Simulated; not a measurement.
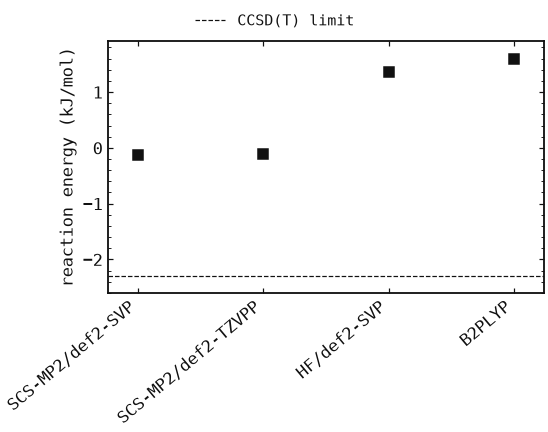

Electronic reaction energy of SiNH₄OF (N[SiH](O)F) + CH₄O (CO) → CH₆FNOSi (CO[SiH](N)F) + H₂O (O) (SMILES in brackets) at several levels (functionals in def2-TZVPP unless a basis is named), isolated molecules at PBE0-D4 triple-zeta geometries, minima by their frequencies, no zero-point or thermal terms. The line is frozen-core CCSD(T) at the basis limit (MP2 extrapolated from triple and quadruple zeta, plus CCSD(T) less MP2 in a smaller set). B2PLYP holds a correlation term that converges slowly with the basis, so part of the distance to the limit is basis error. No dispersion term is added to B2PLYP. The distance of SCS-MP2/def2-SVP, SCS-MP2/def2-TZVPP and HF/def2-SVP to the limit includes basis error.

### Which level comes closest to the line (CCSD(T) limit), and which misses most?

Closest SCS-MP2/def2-SVP (−0.1 kJ/mol) and SCS-MP2/def2-TZVPP (−0.1 kJ/mol), against −2.3 kJ/mol; farthest B2PLYP (1.6 kJ/mol).

### What do zero-point energy and temperature add?

Zero-point change −4.8 kJ/mol; at 298.15 K and 1 bar the CCSD(T) limit plus thermal terms gives an enthalpy of reaction of −3.4 and a free energy of −2.8 kJ/mol (harmonic PBE0-D4 modes, ideal gas).

Known limits of this run: one conformer of each flexible molecule.
